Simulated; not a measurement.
# Amorphous Ge₂Sb₂Te₅ with 14 at. % C: density of states by PBE and r²SCAN

Amorphous Ge₂Sb₂Te₅ with 14 at. % C. The cell has 84 atoms. It was melted and quenched with a machine-learned potential, then relaxed with PBE. The same atoms were then run with PBE and r²SCAN, each at the Γ point alone. Each curve has its zero at its own highest filled level.

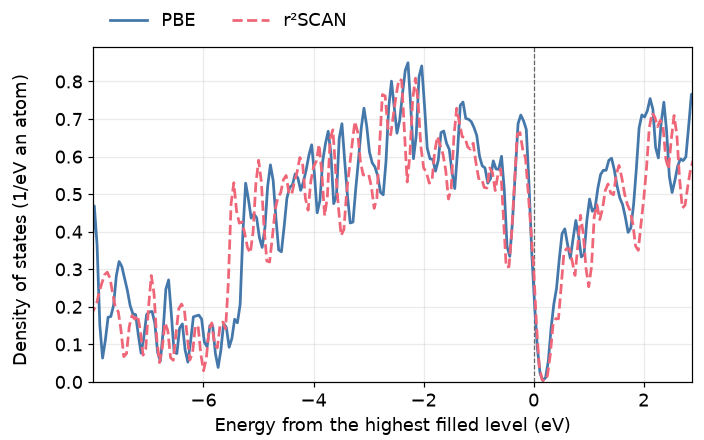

| functional | gap (eV) |
| --- | --- |
| PBE | 0.35 |
| r²SCAN | 0.38 |

From PBE to r²SCAN the gap grows by 0.03 eV, from 0.35 to 0.38 eV. Spin–orbit coupling is left out.

Unless a measurement is named, the values are calculated.

Measured cost of the runs behind these results (SCF and DOS, Ge4Sb4Te10C3, 84 atoms, k-mesh 1×1×1), all on 4 threads of Arm Neoverse N1, shared host:

| level | cutoff | wall time |
| --- | --- | --- |
| PBE+D3(BJ) | 420 eV | 98 s |
| r2SCAN+D3(BJ) | 500 eV | 4.4 min |
